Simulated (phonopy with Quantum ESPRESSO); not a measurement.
# Vibrational modes of MoS₂

A single layer of MoS₂ with a hexagonal cell, 3.1 Å from its lowest to its highest nuclei, with a = 3.116 Å in the plane. Drawn is one of the zone-centre modes. The arrows give direction and relative size of each atom's displacement. Modes computed with PBEsol+D3(BJ) in Quantum ESPRESSO and phonopy by finite displacements in a 1 × 1 × 1 supercell (9 × 9 × 1 k-points for the unit cell).

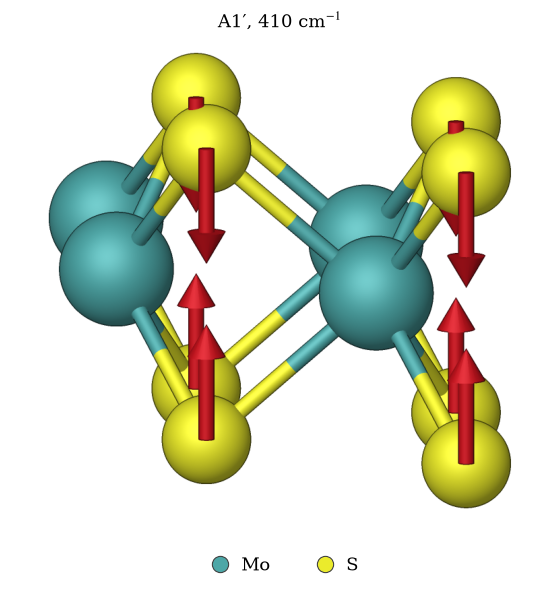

The A1′ mode at 410 cm⁻¹: the Mo atom stays at rest and the S atoms move.

The run (Quantum ESPRESSO, forces on displaced supercells, PBEsol+D3(BJ), MoS2, 3 atoms, k-mesh 9×9×1, supercell 1×1×1) took 77 s on 8 threads of Arm Neoverse N1, shared host.

[This study's Quantum ESPRESSO runs used version 7.5.]
